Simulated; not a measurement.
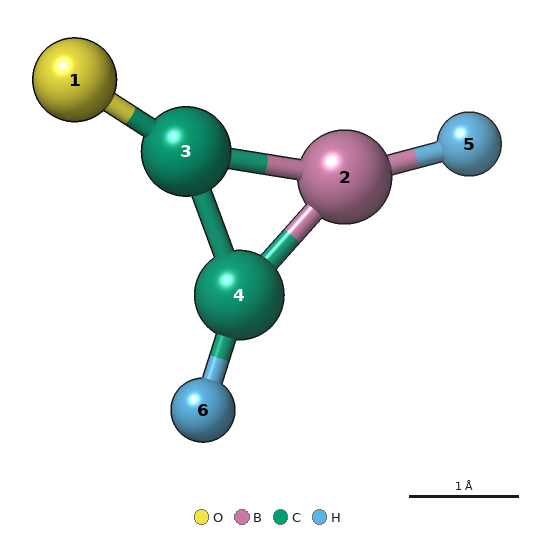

State: charge −1, singlet. The computed structure is the end point of a PBE-D4/def2-SVPD optimisation. No frequency run is at hand to confirm it as a minimum.

Which bond is the longest?

B2–C3, 1.535 Å.

What is the dihedral angle C4–B2–C3–O1?

180° in size, that is anti.

Time and hardware: the run behind this (6 atoms in its input) needed 8.5 s on 2 threads of Arm Neoverse V2. The host was shared, so the time is rough. The program was a development build.
